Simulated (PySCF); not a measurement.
# C3H7PSi: one change and its effect

System: C3H7PSi, SMILES CC#C[SiH2]P.
Method of run 1: GIAO PBE0/6-31G NMR shielding, non-relativistic, gas phase (PySCF 2.14.0).

The geometry comes from this level: PBE0-D3(BJ)/def2-SVP. Text and figures count atoms from 1; the logs count them from 0 in places.

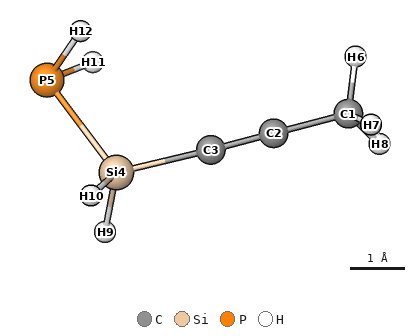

The input geometry (ball-and-stick view, seen at a tilt; atoms are numbered from 1 in the order of the input).

**Input file, run 1**
```
{"job": {"kind": "nmr", "xc": "PBE0", "basis": "6-31G", "pop": true}, "charge": 0, "multiplicity": 1}
C      2.508702     0.392430    -0.283675
C      1.147755     0.081596     0.110103
C      0.004109    -0.179733     0.444231
Si    -1.721628    -0.551242     0.903745
P     -3.229650     0.241139    -0.590169
H      2.524160     1.024739    -1.185251
H      3.036565     0.932258     0.517951
H      3.074930    -0.525676    -0.503391
H     -1.915245    -2.028858     0.995369
H     -2.038110     0.060674     2.228420
H     -2.504319    -0.260513    -1.713621
H     -2.612585     1.528386    -0.653605
```

The first line tells a small driver script what to run in PySCF; the rest is the geometry in Å.

Launched with:
```bash
OMP_NUM_THREADS=1 python <driver script> task.json out
```

Hardware: 1 CPU thread, shared host.

**Output (run 1)**
```
coarse grid: 10848 points
cycle   1  E = -748.8165875000  dE =  3.381e-01  |g| = 3.149e-01  |ddm| = 3.256e+00
cycle   2  E = -748.8160358520  dE =  5.516e-04  |g| = 3.385e-01  |ddm| = 8.726e-01
cycle   3  E = -748.8458929154  dE = -2.986e-02  |g| = 1.249e-01  |ddm| = 4.257e-01
cycle   4  E = -748.8499495867  dE = -4.057e-03  |g| = 2.045e-02  |ddm| = 1.454e-01
cycle   5  E = -748.8500665317  dE = -1.169e-04  |g| = 2.934e-03  |ddm| = 2.794e-02
cycle   6  E = -748.8500700984  dE = -3.567e-06  |g| = 9.922e-04  |ddm| = 7.340e-03
final grid: 95080 points
cycle   7  E = -748.7918008340  dE = -6.993e-06  |g| = 5.462e-03  |ddm| = 2.154e-02
cycle   8  E = -748.7917991359  dE =  1.698e-06  |g| = 5.904e-03  |ddm| = 1.592e-02
cycle   9  E = -748.7918107389  dE = -1.160e-05  |g| = 1.007e-03  |ddm| = 8.747e-03
cycle  10  E = -748.7918109971  dE = -2.582e-07  |g| = 7.858e-05  |ddm| = 9.406e-04
cycle  11  E = -748.7918109987  dE = -1.563e-09  |g| = 3.621e-05  |ddm| = 1.704e-04
cycle  12  E = -748.7918109991  dE = -4.552e-10  |g| = 4.156e-06  |ddm| = 5.341e-05
converged SCF energy = -748.7918109991

GIAO shielding tensors (ppm)
atom      isotropic    diamagn.    paramagn.     s11        s22        s33       span
  0 C      192.514     248.933     -56.419    184.213    184.233    209.095     24.882
  1 C       91.361     263.379    -172.018      7.343     10.795    255.945    248.602
  2 C      125.079     284.601    -159.521     46.285     55.166    273.788    227.503
  3 Si     487.623     882.467    -394.844    447.047    501.875    513.947     66.900
  4 P      630.908     967.799    -336.890    609.793    615.864    667.068     57.275
  5 H       30.629      28.991       1.638     25.816     29.230     36.840     11.023
  6 H       30.617      28.153       2.464     25.792     28.875     37.183     11.391
  7 H       30.629      28.360       2.269     25.803     28.906     37.178     11.375
  8 H       28.395      28.607      -0.212     24.188     26.788     34.208     10.020
  9 H       28.395      28.563      -0.168     24.193     26.785     34.207     10.015
 10 H       30.983      31.416      -0.432     26.675     28.074     38.201     11.526
 11 H       30.971      31.343      -0.372     26.668     28.063     38.183     11.515
```

The input of run 2 differs as follows (lines with − go, lines with + come):
```diff
-"basis": "6-31G"
+"basis": "STO-3G"
```

How does run 2 compare with run 1?

The total energy of run 2 is 5319.5 kcal/mol higher, which measures the change of settings and not a stability. The HOMO goes from −7.08 to −4.48 eV. The LUMO goes from 0.04 to 4.41 eV. The dipole moment goes from 2.99 to 0.88 D. Of all shieldings, the largest change is that of P5, by +103.9 ppm. The number of SCF iterations is the same. The basis functions go from 67 to 40.

**Output (run 2)**
```
coarse grid: 10848 points
cycle   1  E = -740.3162227664  dE = -2.555e-02  |g| = 2.837e-01  |ddm| = 4.293e+00
cycle   2  E = -740.2870344301  dE =  2.919e-02  |g| = 4.636e-01  |ddm| = 9.304e-01
cycle   3  E = -740.3432996984  dE = -5.627e-02  |g| = 1.236e-01  |ddm| = 5.572e-01
cycle   4  E = -740.3477822173  dE = -4.483e-03  |g| = 1.439e-02  |ddm| = 1.618e-01
cycle   5  E = -740.3478520835  dE = -6.987e-05  |g| = 3.660e-03  |ddm| = 3.005e-02
cycle   6  E = -740.3478583361  dE = -6.253e-06  |g| = 4.003e-04  |ddm| = 8.194e-03
final grid: 95080 points
cycle   7  E = -740.3146836627  dE = -4.882e-06  |g| = 2.395e-03  |ddm| = 1.064e-02
cycle   8  E = -740.3146845396  dE = -8.769e-07  |g| = 1.894e-03  |ddm| = 6.836e-03
cycle   9  E = -740.3146857460  dE = -1.206e-06  |g| = 5.665e-04  |ddm| = 3.060e-03
cycle  10  E = -740.3146858311  dE = -8.502e-08  |g| = 7.476e-05  |ddm| = 6.008e-04
cycle  11  E = -740.3146858328  dE = -1.761e-09  |g| = 1.035e-05  |ddm| = 1.176e-04
cycle  12  E = -740.3146858329  dE = -4.468e-11  |g| = 2.341e-06  |ddm| = 2.315e-05
converged SCF energy = -740.3146858329

GIAO shielding tensors (ppm)
atom      isotropic    diamagn.    paramagn.     s11        s22        s33       span
  0 C      219.794     244.798     -25.004    212.774    212.949    233.658     20.884
  1 C      150.408     268.377    -117.969     90.471     90.564    270.190    179.719
  2 C      167.226     269.253    -102.027    110.604    115.521    275.553    164.949
  3 Si     572.728     870.898    -298.170    526.864    586.470    604.851     77.987
  4 P      734.804     955.042    -220.238    698.795    724.047    781.572     82.776
  5 H       31.341      30.383       0.958     26.327     28.890     38.806     12.479
  6 H       31.322      29.263       2.059     26.347     28.562     39.057     12.710
  7 H       31.333      29.526       1.807     26.363     28.585     39.051     12.689
  8 H       30.613      30.957      -0.344     26.429     28.276     37.135     10.707
  9 H       30.613      30.779      -0.166     26.429     28.274     37.135     10.706
 10 H       32.362      33.733      -1.371     27.374     29.962     39.749     12.376
 11 H       32.351      33.543      -1.192     27.365     29.950     39.737     12.372
```

**The two runs side by side**

| quantity | run 1 | run 2 |
| --- | --- | --- |
| outcome | converged | converged |
| total energy (hartree) | −748.791811 | −740.314686 |
| HOMO (eV) | −7.08 | −4.48 |
| LUMO (eV) | 0.04 | 4.41 |
| dipole moment (D) | 2.99 | 0.88 |
| shielding of C1 (ppm) | 192.5 | 219.8 |
| shielding of C2 (ppm) | 91.4 | 150.4 |
| shielding of C3 (ppm) | 125.1 | 167.2 |
| shielding of Si4 (ppm) | 487.6 | 572.7 |
| shielding of P5 (ppm) | 630.9 | 734.8 |
| shielding of H9 (ppm) | 28.4 | 30.6 |
| shielding of H10 (ppm) | 28.4 | 30.6 |
| SCF iterations | 12 | 12 |
| basis functions | 67 | 40 |
| wall time (shared host) | 10 s | 5.4 s |

Hardware used for the timed runs behind this: one thread of Arm Neoverse N1. The machines were shared with other jobs.
